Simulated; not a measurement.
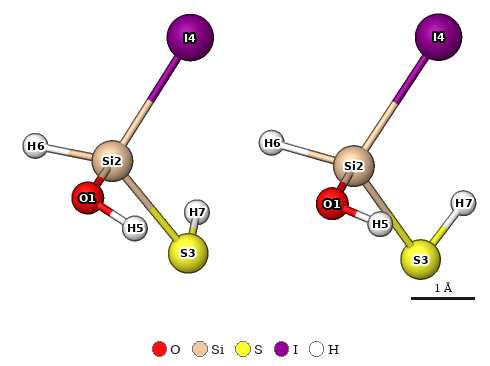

Two geometries of SiH$_{3}$SOI (coarse preliminary run), drawn at one scale. One is the start of a relaxation, the other its converged end. The picture is a ball-and-stick view, seen from a free direction.

The calculation used an electronic-structure code, RKS PBE-D4/def2-SVP. Settings: force threshold 0.03 eV/Å; at most 200 steps.

### Which of the two is the end point?

The right one is the relaxed one. The start comes from a force field. The atom that moves furthest after the best rigid fit is H7 (0.43 Å). By element the largest moves are H 0.43 Å, S 0.31 Å, I 0.20 Å, Si 0.10 Å, O 0.10 Å. Some distances before and after: Si2–I4 2.363 → 2.484 Å, O1–Si2 1.614 → 1.667 Å, O1–H5 1.025 → 0.975 Å, Si2–S3 2.138 → 2.158 Å. Among the angles between lasting bonds that change: I4–Si2–H6 110.9° → 106.8°, O1–Si2–H6 108.7° → 104.9°, S3–Si2–H6 111.6° → 114.7°. Among other motions, groups turn about Si2–S3 by about 35°. After 9 geometry steps the energy has fallen by 6.15 kcal/mol. The largest force component goes from 2.4 to 0.017 eV/Å. The run took 7.5 s on 4 threads of Intel Xeon Platinum 8488C (shared host).
